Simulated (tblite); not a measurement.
## Geometry relaxation, with input and output: C5H10OSi3 (part 1 of 2)

The run: geometry relaxation of C5H10OSi3. Method and program: GFN2-xTB geometry optimisation, gas phase (tblite 0.8.0).

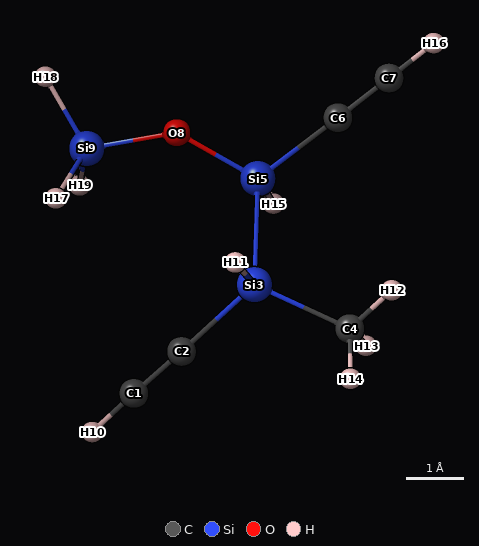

Figure 1. The structure as given in the input (ball-and-stick view, seen at a tilt; atoms are numbered from 1 in the order of the input). Bond lengths as drawn: C–C 1.20 to 1.21 Å, C–H 1.05 to 1.11 Å, C–Si 1.87 to 1.88 Å, H–Si 1.48 to 1.49 Å, O–Si 1.66 Å and Si–Si 2.34 Å.

Summary:

| quantity | value |
| --- | --- |
| outcome | converged |
| total energy | −680.2573 eV |
| hardware | 1 CPU thread, shared host |
| wall time | 2.4 s |
| peak memory | 0.18 GiB |

Input:
```
{"job": {"kind": "relax", "xc": "GFN2-xTB", "basis": "xTB"}, "charge": 0, "multiplicity": 1}
C     -2.480100    -2.029200     1.109700
C     -1.931200    -1.244700     0.378500
Si    -1.043800    -0.038300    -0.745100
C     -2.085900     1.481000    -1.068200
Si     0.955100     0.642700     0.271700
C      1.722700     1.973800    -0.815400
C      2.228600     2.826900    -1.502500
O      1.986300    -0.634800     0.504300
Si     2.003800    -2.108700     1.267000
H     -2.994900    -2.719600     1.752200
H     -0.757700    -0.707600    -2.045800
H     -1.578700     2.170300    -1.727100
H     -2.316100     2.004400    -0.118700
H     -3.033000     1.203300    -1.530400
H      0.628100     1.242100     1.591800
H      2.676100     3.577300    -2.092700
H      1.105700    -3.038400     0.548200
H      3.377400    -2.652300     1.264700
H      1.527900    -1.938900     2.668200
```

The first line tells a small driver script what to run in tblite; the rest is the geometry in Å.

Run as:
```bash
OMP_NUM_THREADS=1 python <driver script> task.json out
```

What the program printed:
```
step      E/eV     max force
  0    -679.98556    1.249
  1    -680.03702    1.132
  2    -680.04802    2.271
  3    -680.09111    0.540
  4    -680.11186    0.521
  5    -680.13099    0.827
  6    -680.13906    1.302
  7    -680.15718    0.406
  8    -680.17641    0.520
  9    -680.18869    0.623
 10    -680.19676    0.319
 11    -680.20024    0.117
 12    -680.20204    0.164
 13    -680.20368    0.179
 14    -680.20524    0.132
 15    -680.20648    0.080
 16    -680.20739    0.080
 17    -680.20818    0.082
 18    -680.20908    0.094
 19    -680.21010    0.095
 20    -680.21118    0.071
 21    -680.21234    0.086
 22    -680.21364    0.089
 23    -680.21494    0.102
 24    -680.21615    0.101
 25    -680.21742    0.093
 26    -680.21913    0.136
 27    -680.22143    0.160
 28    -680.22362    0.124
 29    -680.22513    0.078
 30    -680.22637    0.100
 31    -680.22799    0.160
 32    -680.23058    0.213
 33    -680.23394    0.201
 34    -680.23691    0.126
 35    -680.23882    0.094
 36    -680.24014    0.094
 37    -680.24156    0.122
 38    -680.24299    0.225
 39    -680.24341    0.132
 40    -680.24475    0.101
 41    -680.24544    0.127
 42    -680.24665    0.086
 43    -680.24730    0.087
 44    -680.24788    0.059
 45    -680.24822    0.071
 46    -680.24866    0.065
 47    -680.24920    0.088
 48    -680.24981    0.089
 49    -680.25029    0.052
 50    -680.25058    0.047
 51    -680.25077    0.034
 52    -680.25094    0.041
 53    -680.25110    0.032
 54    -680.25125    0.034
 55    -680.25141    0.036
 56    -680.25159    0.042
 57    -680.25179    0.042
 58    -680.25199    0.031
 59    -680.25217    0.028
 60    -680.25232    0.028
 61    -680.25244    0.029
 62    -680.25254    0.030
 63    -680.25265    0.031
 64    -680.25280    0.030
 65    -680.25300    0.039
 66    -680.25322    0.038
 67    -680.25338    0.024
 68    -680.25348    0.020
 69    -680.25357    0.028
 70    -680.25371    0.037
 71    -680.25389    0.035
 72    -680.25404    0.025
 73    -680.25412    0.018
 74    -680.25416    0.021
 75    -680.25421    0.018
 76    -680.25428    0.020
 77    -680.25438    0.024
 78    -680.25446    0.023
 79    -680.25453    0.023
 80    -680.25457    0.030
 81    -680.25466    0.020
 82    -680.25477    0.047
 83    -680.25488    0.056
 84    -680.25499    0.044
 85    -680.25508    0.033
 86    -680.25519    0.043
 87    -680.25530    0.054
 88    -680.25538    0.084
 89    -680.25549    0.040
 90    -680.25559    0.020
 91    -680.25563    0.015
 92    -680.25567    0.014
 93    -680.25570    0.022
 94    -680.25574    0.023
 95    -680.25580    0.024
 96    -680.25586    0.017
 97    -680.25591    0.015
 98    -680.25593    0.015
 99    -680.25596    0.014
100    -680.25602    0.024
101    -680.25613    0.024
102    -680.25631    0.034
103    -680.25649    0.037
104    -680.25662    0.026
105    -680.25669    0.043
106    -680.25677    0.040
107    -680.25686    0.058
108    -680.25696    0.063
109    -680.25703    0.023
110    -680.25708    0.017
111    -680.25711    0.025
112    -680.25716    0.027
113    -680.25720    0.015
114    -680.25724    0.013
115    -680.25726    0.011
116    -680.25728    0.010
```

Trajectory as extended XYZ (Å, eV, eV/Å), 12 of the 117 frames kept, from step=0 to step=116:
```
19
Properties=species:S:1:pos:R:3:forces:R:3 step=0 energy=-679.98556
C    -2.4801   -2.0292    1.1097   -0.3080  -0.3320   0.3090
C    -1.9312   -1.2447    0.3785   -0.0380   0.1050  -0.2190
Si   -1.0438   -0.0383   -0.7451    1.0070  -0.7100   0.2070
C    -2.0859    1.4810   -1.0682   -0.7440   0.3520   0.5370
Si    0.9551    0.6427    0.2717   -0.3280   0.0140  -0.1960
C     1.7227    1.9738   -0.8154    0.2830  -0.2210   0.2310
C     2.2286    2.8269   -1.5025   -0.1460  -0.3060   0.2650
O     1.9863   -0.6348    0.5043   -0.3170  -0.4080   0.4320
Si    2.0038   -2.1087    1.2670   -0.0890   0.3390  -0.0590
H    -2.9949   -2.7196    1.7522    0.4060   0.4820  -0.4310
H    -0.7577   -0.7076   -2.0458   -0.2520  -0.0380   0.1580
H    -1.5787    2.1703   -1.7271    0.0550   0.1450  -0.0460
H    -2.3161    2.0044   -0.1187    0.1000  -0.2100  -0.6160
H    -3.0330    1.2033   -1.5304    0.0400   0.1510   0.0510
H     0.6281    1.2421    1.5918    0.3640  -0.0400  -0.1320
H     2.6761    3.5773   -2.0927   -0.0840  -0.0410  -0.0010
H     1.1057   -3.0384    0.5482    0.1300   0.3050   0.0730
H     3.3774   -2.6523    1.2647   -0.2200   0.3740  -0.1140
H     1.5279   -1.9389    2.6682    0.1410   0.0430  -0.4510
19
Properties=species:S:1:pos:R:3:forces:R:3 step=11 energy=-680.20024
C    -2.4761   -2.0053    1.0792   -0.0020  -0.0160  -0.0040
C    -1.9391   -1.2418    0.3205   -0.0110   0.0050   0.0040
Si   -1.0088   -0.0591   -0.7670    0.0460  -0.0360   0.0350
C    -2.1030    1.4656   -1.0577    0.0370  -0.0300  -0.0420
Si    0.9200    0.6403    0.2903    0.0680  -0.0120   0.0910
C     1.8444    1.8743   -0.7398   -0.0470   0.0050  -0.0350
C     2.2297    2.7642   -1.4517    0.0520  -0.0160  -0.0110
O     1.9050   -0.6385    0.5542   -0.0010  -0.0350  -0.0400
Si    1.9816   -2.0918    1.2663    0.0090  -0.0110   0.0090
H    -2.9606   -2.6787    1.7258   -0.0270  -0.0200   0.0250
H    -0.8386   -0.7788   -2.0465   -0.0120  -0.0040  -0.0240
H    -1.5831    2.1576   -1.7126   -0.0560   0.0780  -0.0470
H    -2.3228    1.9911   -0.1345   -0.0140  -0.0010   0.0400
H    -3.0453    1.2004   -1.5221   -0.0500   0.0150  -0.0340
H     0.7624    1.2707    1.6092   -0.0220   0.0460   0.0520
H     2.6207    3.5267   -2.0630    0.0360  -0.0030  -0.0040
H     1.0881   -2.9817    0.5183    0.0450   0.0240   0.0580
H     3.3858   -2.4948    1.1932   -0.0690   0.0860  -0.0390
H     1.5303   -1.9111    2.6484    0.0150  -0.0750  -0.0350
19
Properties=species:S:1:pos:R:3:forces:R:3 step=21 energy=-680.21234
C    -2.4795   -2.0084    1.0747   -0.0060   0.0130   0.0050
C    -1.9414   -1.2385    0.3226   -0.0220  -0.0110   0.0270
Si   -1.0046   -0.0553   -0.7595   -0.0370   0.0560  -0.0380
C    -2.1065    1.4631   -1.0729   -0.0630   0.0480   0.0340
Si    0.9106    0.6544    0.3147    0.0500   0.0060   0.0180
C     1.8287    1.8716   -0.7424   -0.0230  -0.0330   0.0450
C     2.2593    2.7428   -1.4501    0.0240   0.0590  -0.0490
O     1.8900   -0.6326    0.5533   -0.0280  -0.0530   0.0470
Si    1.9854   -2.0866    1.2616    0.0000  -0.0220   0.0010
H    -2.9693   -2.6775    1.7227   -0.0120  -0.0170   0.0000
H    -0.8456   -0.7780   -2.0366    0.0340  -0.0290  -0.0450
H    -1.6190    2.1839   -1.7246    0.0200  -0.0500   0.0000
H    -2.3269    1.9731   -0.1386   -0.0390   0.0120  -0.0090
H    -3.0529    1.1923   -1.5304    0.0080  -0.0150   0.0070
H     0.7754    1.2906    1.6353   -0.0210   0.0160   0.0110
H     2.6581    3.5012   -2.0621    0.0470  -0.0320  -0.0030
H     1.0919   -2.9948    0.5369    0.0580   0.0370   0.0060
H     3.3994   -2.4316    1.1542   -0.0320   0.0140  -0.0120
H     1.5372   -1.9603    2.6515    0.0430   0.0000  -0.0450
19
Properties=species:S:1:pos:R:3:forces:R:3 step=32 energy=-680.23058
C    -2.5035   -1.9954    1.0700   -0.0280  -0.0450   0.0280
C    -1.9640   -1.2140    0.3327   -0.0210  -0.0360   0.0040
Si   -1.0292   -0.0291   -0.7402   -0.0300   0.1930  -0.0840
C    -2.1697    1.4611   -1.0776   -0.0630   0.0660   0.0090
Si    0.8698    0.6996    0.3551    0.0380   0.0290  -0.0500
C     1.8232    1.8852   -0.7183    0.0310  -0.0230   0.0060
C     2.3383    2.6919   -1.4484    0.0080  -0.0610   0.0430
O     1.8008   -0.6180    0.6119    0.0190  -0.0110   0.0360
Si    2.0177   -2.0895    1.2489    0.0140   0.0160  -0.0040
H    -2.9925   -2.6804    1.6995   -0.0410  -0.0380   0.0490
H    -0.8108   -0.7575   -2.0108   -0.0130   0.0140   0.0140
H    -1.6781    2.1750   -1.7370   -0.0600  -0.0540   0.0330
H    -2.4245    1.9917   -0.1595    0.0430  -0.0850  -0.0910
H    -3.1050    1.1615   -1.5471    0.1080   0.0070   0.0270
H     0.7561    1.3488    1.6701   -0.0270   0.0230   0.0050
H     2.8213    3.3886   -2.0750   -0.0260  -0.0360   0.0270
H     1.1637   -3.0271    0.5150    0.0310   0.0450   0.0090
H     3.4447   -2.3313    1.0576   -0.0170  -0.0160   0.0120
H     1.6321   -2.0517    2.6636    0.0340   0.0130  -0.0750
19
Properties=species:S:1:pos:R:3:forces:R:3 step=42 energy=-680.24665
C    -2.5481   -1.9923    1.0616   -0.0090  -0.0040   0.0160
C    -2.0081   -1.1968    0.3388    0.0060   0.0230  -0.0020
Si   -1.0771    0.0268   -0.7035    0.0470   0.0550  -0.0470
C    -2.2599    1.4667   -1.0971   -0.0040  -0.0090   0.0030
Si    0.8194    0.7552    0.4094   -0.0280  -0.0110  -0.0080
C     1.8724    1.8472   -0.6654   -0.0560  -0.0560   0.0210
C     2.4713    2.5703   -1.4166    0.0160   0.0210  -0.0310
O     1.6937   -0.5853    0.7204    0.0360   0.0450  -0.0080
Si    2.0841   -2.0696    1.2131    0.0200  -0.0500   0.0220
H    -3.0363   -2.6862    1.6837   -0.0200  -0.0240   0.0110
H    -0.7971   -0.7003   -1.9631   -0.0250   0.0070  -0.0030
H    -1.7943    2.1845   -1.7682    0.0020  -0.0160   0.0430
H    -2.5557    1.9977   -0.1956    0.0070  -0.0020  -0.0350
H    -3.1649    1.1095   -1.5788    0.0030  -0.0050   0.0150
H     0.7025    1.4529    1.6999   -0.0200  -0.0060  -0.0020
H     3.0099    3.2024   -2.0634    0.0250   0.0000   0.0070
H     1.2741   -3.0253    0.4582   -0.0150   0.0270  -0.0100
H     3.5100   -2.2051    0.9333    0.0210   0.0120  -0.0120
H     1.7943   -2.1430    2.6436   -0.0060  -0.0060   0.0210
19
Properties=species:S:1:pos:R:3:forces:R:3 step=53 energy=-680.25110
C    -2.5662   -1.9811    1.0583   -0.0080  -0.0120   0.0040
C    -2.0218   -1.1784    0.3467   -0.0010  -0.0050  -0.0080
Si   -1.0914    0.0443   -0.6969    0.0280  -0.0040  -0.0140
C    -2.2932    1.4641   -1.0987    0.0060  -0.0060  -0.0110
Si    0.7998    0.7607    0.4272   -0.0070   0.0060  -0.0020
C     1.8707    1.8181   -0.6620    0.0030   0.0210  -0.0090
C     2.5176    2.5110   -1.4023    0.0020  -0.0100   0.0070
O     1.6914   -0.5577    0.7795   -0.0090   0.0190   0.0070
Si    2.1220   -2.0529    1.2046    0.0020  -0.0040   0.0000
H    -3.0580   -2.6842    1.6673   -0.0170  -0.0110   0.0200
H    -0.8189   -0.6765   -1.9608   -0.0050  -0.0100  -0.0080
H    -1.8345    2.1838   -1.7703    0.0120   0.0180   0.0100
H    -2.6099    1.9977   -0.2076    0.0140   0.0020   0.0150
H    -3.1855    1.0851   -1.5861   -0.0210  -0.0040  -0.0020
H     0.6594    1.4802    1.7031   -0.0050  -0.0060  -0.0030
H     3.0991    3.1147   -2.0390    0.0070   0.0030  -0.0070
H     1.3062   -2.9869    0.4299   -0.0090   0.0020  -0.0130
H     3.5429   -2.1472    0.8808   -0.0020   0.0030   0.0060
H     1.8605   -2.1855    2.6369    0.0100  -0.0010   0.0070
```

Hardware: one thread of Intel Xeon Platinum 8259CL. The machine was shared with other jobs.
